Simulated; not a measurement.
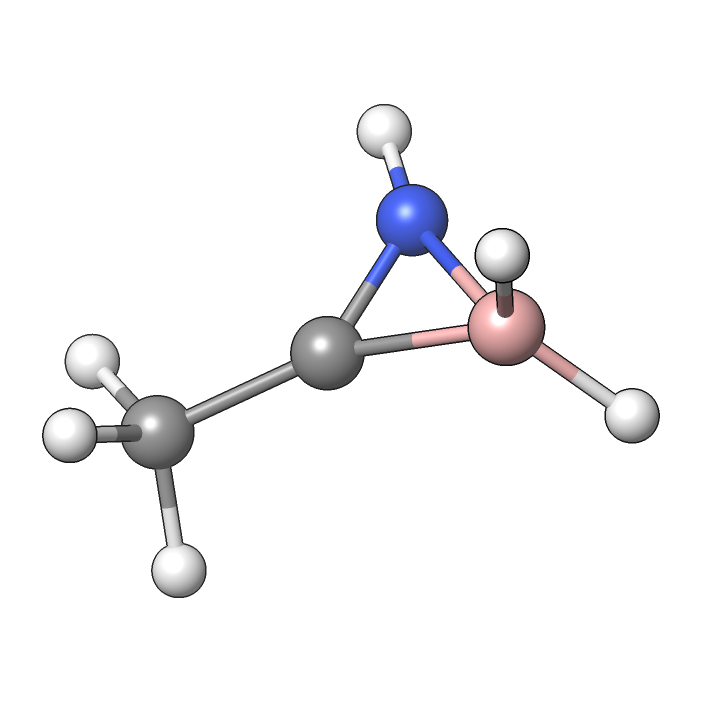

Every bond is drawn as one stick, whatever its order. Colours: boron pink, carbon grey, nitrogen blue, hydrogen white.

The computed structure is the end point of a PBE0-D4/def2-TZVP optimisation. No frequency run is at hand to confirm it as a minimum.

Question: Which formula does it have?

Answer: C₂H₆BN, 10 atoms: 2 carbon, 6 hydrogen, 1 boron and 1 nitrogen.

Question: How many sets of symmetry-equivalent atoms are there?

Answer: 8: 1 B, 1 C, 1 C, 1 N, 2 H, 2 H, 1 H, 1 H.

Question: Count the bonded pairs by element.

Answer: 3 C–H, 2 B–H, 1 C–B, 1 N–H, 1 C–C, 1 B–N, 1 C–N. Sticks follow a distance rule.

More results for the same structure follow; atom numbers are the same in all pictures, views and colours differ.

**Geometry**

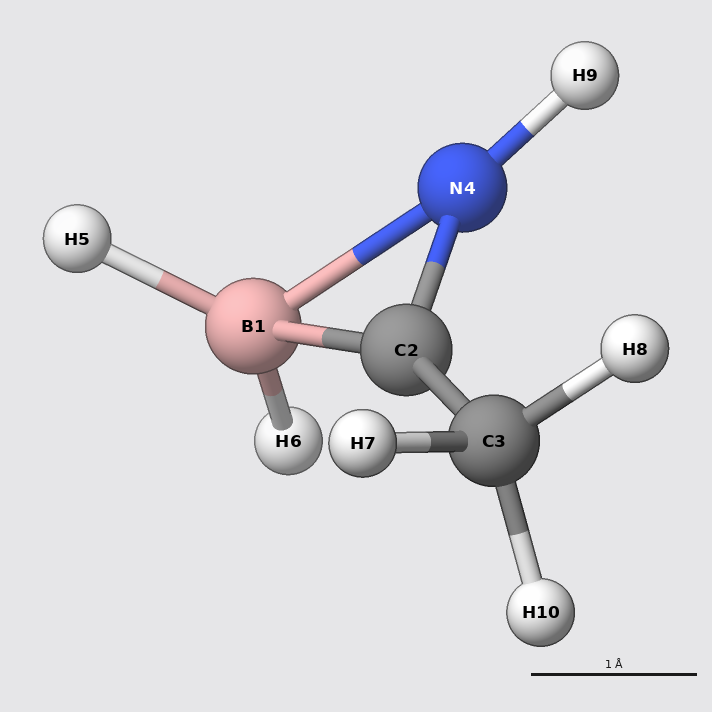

Numbered structure. No frequency run is at hand to confirm it as a minimum.

Give these bond angles: C2–B1–N4, C2–B1–H5, N4–B1–H5, B1–C2–C3, B1–C2–N4, C3–C2–N4, C2–C3–H8, C2–C3–H7, B1–N4–C2, B1–N4–H9, C2–N4–H9.

```tsv
angle	degrees
C2–B1–N4	46.5
C2–B1–H5	118.6
N4–B1–H5	115.6
B1–C2–C3	158.8
B1–C2–N4	68.6
C3–C2–N4	132.6
C2–C3–H8	113.0
C2–C3–H7	109.1
B1–N4–C2	64.8
B1–N4–H9	163.7
C2–N4–H9	131.5
```

**Dipole moment**

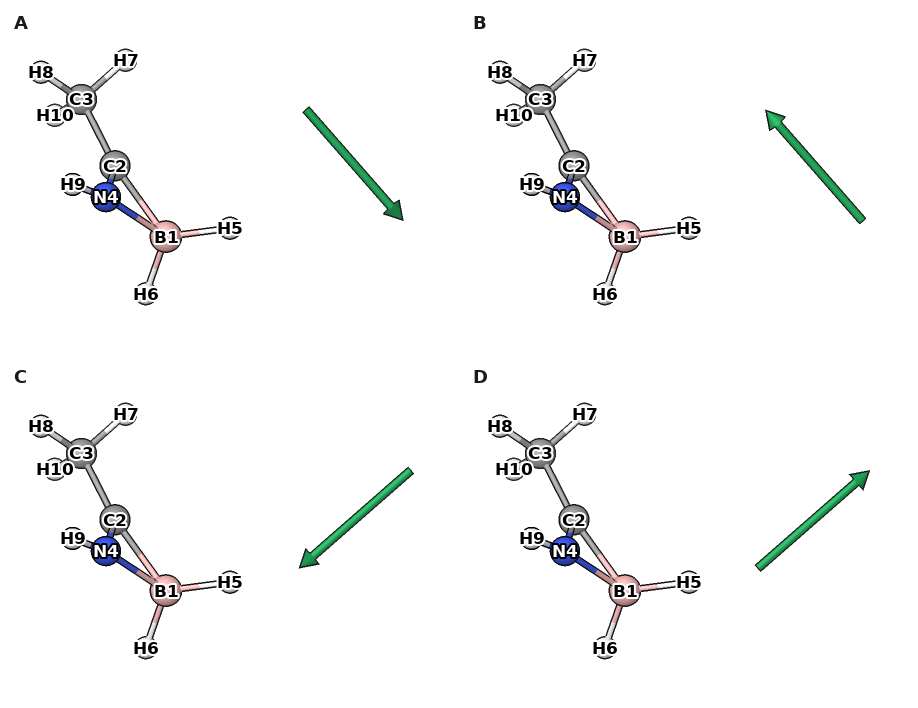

The same molecule four times, each with an arrow. No frequency run is at hand to confirm it as a minimum. Level of theory: RKS PBE0-D4/def2-TZVP.

Question: Which arrow points along the dipole moment, from the negative to the positive end?

Answer: B. The dipole moment is 4.09 D; it points from the side of H5, H6 to the side of H8 (the outermost atoms at the two ends).

**Electronic properties**

No frequency run is at hand to confirm it as a minimum. Properties computed with RKS PBE0-D4/def2-TZVPP.

Question: Estimate the HOMO energy (Kohn–Sham orbital).

Answer: −7.57 eV.

Question: Estimate the LUMO energy (Kohn–Sham orbital).

Answer: −0.62 eV.

Question: Give the dispersion correction at this level.

Answer: −12.0 kJ/mol.

**Charges**

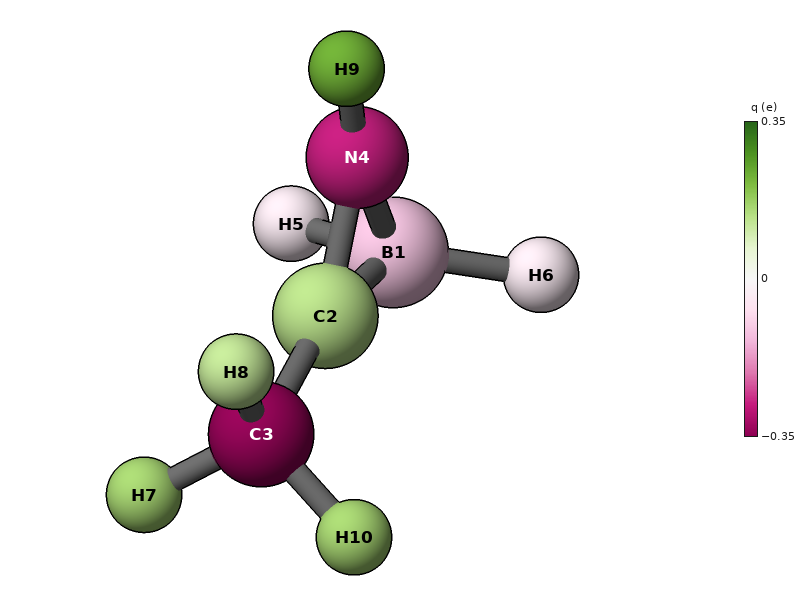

Atoms are coloured by their Mulliken charges. No frequency run is at hand to confirm it as a minimum. Method: RKS PBE0-D4/def2-TZVP.

Question: Which atom carries the highest charge (most positive or least negative)?

Answer: H9 (0.23 e).

Question: And the lowest?

Answer: C3 (−0.33 e).

Give the Mulliken charges atom by atom.

```tsv
atom	value (e)
B1	−0.11
C2	0.13
C3	−0.33
N4	−0.27
H5	−0.04
H6	−0.04
H7	0.16
H8	0.12
H9	0.23
H10	0.16
```

Mulliken values depend strongly on the basis set and can even reverse the polarity of a bond.

Wall times with 10 atoms in the input: PBE0-D4/def2-TZVPP, 3.1 s; PBE0-D4/def2-TZVP, 23 s. They ran on 2 threads of Arm Neoverse V1. Launch command: `dft run in.yaml --threads 2 --pin off --events-out ev --progress --plain --max-ram 4352MiB`. Each time covers all that its run computed. The hosts were shared, and the program was a development build.
